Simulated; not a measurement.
# A series of single points on PtSe2

System: PtSe2 (slab, 3 atoms in the cell).
Method: DFT PBE+D3(BJ), scalar-relativistic, plane waves, PAW, no spin polarisation.

The 7 runs differ only in the geometry, by a strain of the cell at fixed fractional positions. Against run 4, the strain is εxx = η and εyy = η.

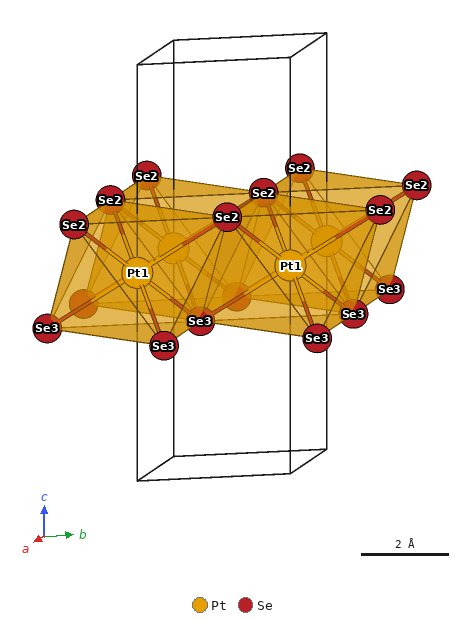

Figure 1. The structure of run 4 (polyhedral view of the cell of the calculation, with the vacuum cut short, seen slightly off an axis; polyhedra are completed across the faces of the cell; atoms are numbered from 1 in the order of the input).

**Input of run 4**
```yaml
crystal:
  lattice:
    - [3.706, 0.0, 0.0]
    - [-1.853, 3.2094901464, 0.0]
    - [0.0, 0.0, 32.0]
  atoms:
    - { symbol: Pt, position: [0.0, 0.0, 0.5] }
    - { symbol: Se, position: [0.3333333333, 0.6666666667, 0.543203125] }
    - { symbol: Se, position: [0.6666666667, 0.3333333333, 0.456796875] }
  periodic: [true, true, false]
basis:
  ecutwfc: 420
kpoints:
  mp_grid: { grid: [9, 9, 1] }
hamiltonian:
  xc: pbe
  dispersion: d3bj
scf:
  occupations: { method: gaussian, width: 0.02 }
output:
  forces: true
  stress: true
  eigenvalues: true
```

Command:
```bash
dft run input.yaml --threads 1 --pin off --max-ram 3072MiB --backend cpu --events-out ev --progress --plain --runs-dir out
```

Lattice vectors (Å) and fractional positions of run 4:
```
   3.706000    0.000000    0.000000
  -1.853000    3.209490    0.000000
   0.000000    0.000000   32.000000
Pt  0.000000  0.000000  0.500000
Se  0.333333  0.666667  0.543203
Se  0.666667  0.333333  0.456797
```

Run 2 differs from it as follows:
```diff
-    - [3.706, 0.0, 0.0]
-    - [-1.853, 3.2094901464, 0.0]
+    - [3.583, 0.0, 0.0]
+    - [-1.7915, 3.1029690218, 0.0]
```

**Results, with one run withheld**

```csv
run,strain parameter η (%),"free energy per atom, from the lowest run given (meV)",gap on the mesh (eV)
1,−4.9919,63.68,1.08
2,−3.3189,?,?
3,−1.6730,0.00,1.22
4,0.0000,3.78,1.23
5,1.6730,27.51,1.23
6,3.3459,68.51,1.22
7,4.9919,123.35,1.21
```

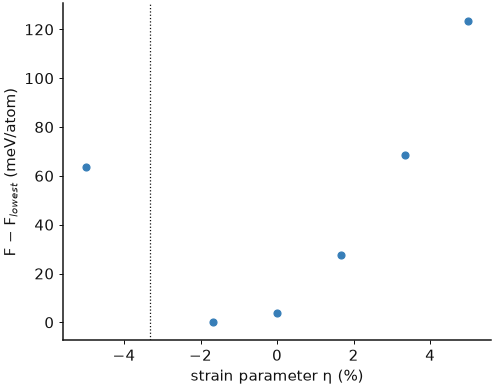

Figure 2. Free energy per atom of the runs given; the dotted line marks run 2.

Estimate the energy of run 2 from the others.

A cubic polynomial in the coordinate, fitted to the 6 runs given, misses them by at most 0.10 meV per atom. With x = η − 0.5576, it reads F = 9.5116 + 12.39 x + 3.4366 x² − 0.09993 x³ (meV per atom). At run 2 it gives 18.95 meV per atom, and the run itself gives 18.67. The fit has its minimum at η = −1.1220 %. The gap on the mesh lies between 1.08 eV (run 1) and 1.23 eV (run 4); run 2 has 1.17 eV. These are gaps of this functional on this mesh, which can miss the band edges; they aren't the measured gap.

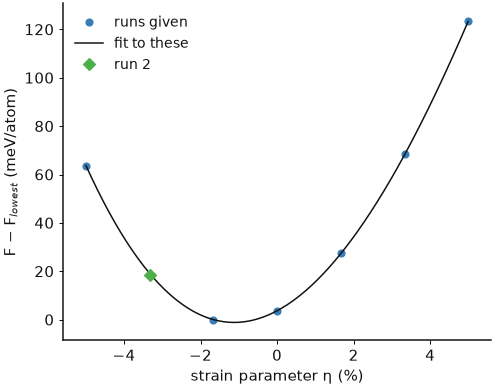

Figure 3. The fit and the withheld run.

**Output, shortened to warnings, some set-up lines, iterations and results (run 2)**
```
Basis set: ecut = 420 eV, 6833 PW (Γ), exchange–correlation on 48×48×432 points (8 copies of the dense FFT grid, shifted against one another)
Symmetry: 12 space group operations
k-points: 12 of 81
Initial density: superposition of atomic densities (neutral atoms: chi_scale 0, normalization atom), corrected by the library's trained network
[...]
SCF iter   1: F=—  HF=-23463.171941 eV  |F-HF|=—  |Δ(HF+E_count)|=         —  Δρ=1.60e-3  dr2=9.30e-3  ethr=1.77e-3  ⟨swp⟩=14.5  Hψ=2357  notcnv=0
SCF iter   2: F=—  HF=-23463.165283 eV  |F-HF|=—  |Δ(HF+E_count)|=   6.66e-3  Δρ=1.15e-3  dr2=9.35e-3  ethr=1.86e-5  ⟨swp⟩=4.2  Hψ=1112  notcnv=0  defer=12
SCF iter   3: F=—  HF=-23463.163889 eV  |F-HF|=—  |Δ(HF+E_count)|=   1.39e-3  Δρ=4.25e-4  dr2=2.55e-4  ethr=1.86e-5  ⟨swp⟩=2.9  Hψ=535  notcnv=0  defer=12
SCF iter   4: F=—  HF=-23463.164116 eV  |F-HF|=—  |Δ(HF+E_count)|=   2.27e-4  Δρ=8.89e-5  dr2=3.34e-5  ethr=5.11e-7  ⟨swp⟩=3.3  Hψ=848  notcnv=0  defer=12
SCF iter   5: F=—  HF=-23463.164240 eV  |F-HF|=—  |Δ(HF+E_count)|=   1.25e-4  Δρ=2.38e-5  dr2=1.80e-6  ethr=6.69e-8  ⟨swp⟩=3.3  Hψ=683  notcnv=0  defer=12
SCF iter   6: F=—  HF=-23463.164241 eV  |F-HF|=—  |Δ(HF+E_count)|=   1.09e-6  Δρ=8.14e-6  dr2=2.66e-7  ethr=3.60e-9  ⟨swp⟩=4.0  Hψ=773  notcnv=0  defer=12
SCF iter   7: F=-23463.164241 eV  HF=-23463.164241 eV  |F-HF|=7.28e-12  |Δ(HF+E_count)|=  5.17e-10  Δρ=2.02e-6  dr2=1.76e-8  ethr=2.00e-10  ⟨swp⟩=17.6  Hψ=2081  notcnv=0
SCF 1 converged in 7 iterations: F = -23463.164241 eV  dr2 = 1.76e-8
SCF converged after 7 iterations
Free energy (F): -23463.164241 eV
Harris-Foulkes:  -23463.164241 eV  (|F-HF|=7.28e-12)
Internal energy: -23463.164241 eV  (E = F + TS)
E sigma→0 (E₀):  -23463.164241 eV
Fermi energy:    -4.778984 eV
--- Per-component energies (eV) ---
  E_band       = -1847.065947
  E_kinetic    = 876.269324
  E_local      = -141165.319957  (includes V_loc(G=0)·N_el)
  E_nonlocal   = -991.138845
  E_hartree    = 69892.979331
  E_xc         = -471.007248
  E_vxc        = -500.260362  (∫ρ·V_xc dr)
  E_paw        = -13277.551326  (= ΣΔE_a)
  E_vpaw       = 147.395415  (= ΣTr[D̂ρ^β])
  E_aug_tail   = -0.001004  (compensation charges beyond the density's cutoff)
  E_ewald      = 61673.556474
  E_disp       = -0.950989  (pairwise vdW)
  E_smearing   = -0.000000  (= −TS)
  E_closure    = -0.000000  (closes the sum)
  Σ components = -23463.164241   (vs F -23463.164241, Δ=0.00e0)
--- Forces (eV/Å), atoms counted from 1 ---
  atom   1  Pt     0.00000000    -0.00000000     0.00000000
  atom   2  Se     0.00000000    -0.00000000     0.18181942
  atom   3  Se    -0.00000000     0.00000000    -0.18181942
  max |Σ_I F_I| component: 1.16e-18 eV/Å
--- 2D stress c σ (N/m, compression-positive) ---
        3.911912       0.000000       0.000000
       -0.000000       3.911912       0.000000
        0.000000       0.000000       0.000000
  P = ½ c Tr σ = 3.9119 N/m
  ° read free of the cell's end (the report's vacuum.weakly_bound_levels)
```

Notes: Spin–orbit coupling is left out, which matters for Pt.

Time and hardware: 7 timed runs behind this (PBE+D3(BJ) single point; inputs of 3 atoms) needed 8 to 11 s of wall time each (median 8.5 s), on one thread of Arm Neoverse V1. The hosts were shared, and the program was a development build.
